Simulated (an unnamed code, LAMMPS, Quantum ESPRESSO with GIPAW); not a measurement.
# From 17O NMR to local structure in Si4Al4Na7F7O14

The model is a fluorine-bearing aluminosilicate glass of 36 atoms, Si4Al4Na7F7O14, relaxed by DFT. Its 17O parameters were calculated by GIPAW (PBE, shifts against liquid water), field gradients by PAW.

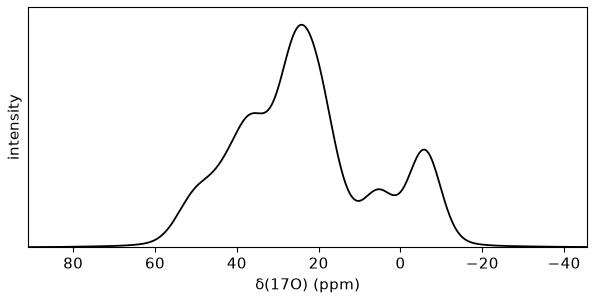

Simulated spectrum: 17O fast MAS, 23.5 T (135.7 MHz), central transition to second order, lines broadened by 8 ppm; rigid lattice, with dipolar and J couplings and satellite transitions left out. Well-separated maxima, weaker and overlapping ones left out (ppm: height): 24.2: 1.00, -5.9: 0.44.

| line | δ_iso (ppm) | \|C_Q\| (MHz) | η_Q |
| --- | --- | --- | --- |
| 1 | 57.5 | 5.56 | 0.45 |
| 2 | 55.1 | 5.19 | 0.31 |
| 3 | 47.1 | 6.51 | 0.21 |
| 4 | 43.8 | 5.79 | 0.40 |
| 5 | 39.4 | 2.86 | 0.31 |
| 6 | 35.4 | 4.12 | 0.50 |
| 7 | 30.5 | 4.70 | 0.06 |
| 8 | 29.3 | 4.63 | 0.16 |
| 9 | 28.9 | 4.20 | 0.59 |
| 10 | 28.7 | 4.64 | 0.19 |
| 11 | 27.6 | 4.81 | 0.34 |
| 12 | 9.0 | 3.07 | 0.82 |
| 13 | -1.5 | 3.07 | 0.58 |
| 14 | -3.8 | 2.85 | 0.74 |

Q: Sort the O atoms by their surroundings.

In the model: bridging Si-O-Si: lines 1, 2, 3, 4; non-bridging Si-O: line 5; bridging Al-O-Si: lines 6, 7, 8, 9, 10, 11; bridging Al-O-Al: lines 12, 13, 14. Some classes lie closer than the error of the calculation, or overlap, so these parameters alone don't settle every line.

| atom | surroundings | further | mean bond (Å) | bridge angle (°) | δ_iso (ppm) |
| --- | --- | --- | --- | --- | --- |
| O25 | bridging Si-O-Si | near 1 Na | 1.682 | 132 | 57.5 |
| O36 | bridging Si-O-Si | near 2 Na | 1.656 | 137 | 55.1 |
| O24 | bridging Si-O-Si | - | 1.651 | 152 | 47.1 |
| O27 | bridging Si-O-Si | near 2 Na | 1.665 | 140 | 43.8 |
| O35 | non-bridging Si-O | near 3 Na | 1.576 | - | 39.4 |
| O30 | bridging Al-O-Si | near 1 Na | 1.701 | 135 | 35.4 |
| O34 | bridging Al-O-Si | near 1 Na | 1.693 | 145 | 30.5 |
| O31 | bridging Al-O-Si | - | 1.673 | 151 | 29.3 |
| O28 | bridging Al-O-Si | near 2 Na | 1.708 | 136 | 28.9 |
| O32 | bridging Al-O-Si | near 1 Na | 1.694 | 145 | 28.7 |
| O26 | bridging Al-O-Si | near 1 Na | 1.686 | 143 | 27.6 |
| O33 | bridging Al-O-Al | near 1 Na | 1.728 | 147 | 9.0 |
| O23 | bridging Al-O-Al | near 1 Na | 1.735 | 135 | -1.5 |
| O29 | bridging Al-O-Al | near 1 Na | 1.737 | 122 | -3.8 |

Non-bridging oxygens have smaller couplings than bridging ones (mean P_Q 2.9 against 4.7 MHz), as their bonds to the modifiers are more ionic. Al-O-Si bridges have a mean P_Q of 4.6 MHz and Si-O-Si bridges 5.9 MHz, the drop that parts them in ¹⁷O MQMAS. The shares of structural units belong to this one small cell, cooled at 50 K/ps, and are not those of a real glass. In tests on four oxide crystals this set-up gave field gradients 4 to 9 % above those of a second PAW code at oxygen, and 6 % below at Al in corundum. The response used a single k-point, (¼, ¼, ¼). In tests on three oxide cells of about 25 atoms that left errors of 1 to 3.5 ppm on Si and Al, under 1 ppm on B, Li and H and 5 to 12 ppm on O (r.m.s., against a shifted 2×2×2 mesh); other nuclei were not tested. Spans missed by up to 10 ppm on Si and Al and by tens of ppm on O, so none are given for anions. The reference line of 17O has a scatter of 5.0 ppm.

Wall times in the study that this comes from, which may hold more runs than are used here (PBE, Na7Al4Si4O14F7, 36 atoms), on shared hosts:

| program | run | k-mesh | cutoff | hardware | wall time |
| --- | --- | --- | --- | --- | --- |
| unnamed code | SCF and fields at the nuclei | 2×2×2 | 420 eV | 4 threads of Intel Xeon 6975P-C (Granite Rapids) | 10 s |

Each time is that of one step. Some steps read the files of earlier runs, which need not all be listed here.

[Hosts, paths, dates, database ids (printed as entryN), source tags and the programs' standing remarks are cut or masked in the printed files.]

[Where a shifted k mesh is named, it is that of the shielding runs; field gradients and relaxations by the unnamed code can have run on the unshifted mesh.]

[This study's Quantum ESPRESSO runs used a patched development version (8.0dev).]
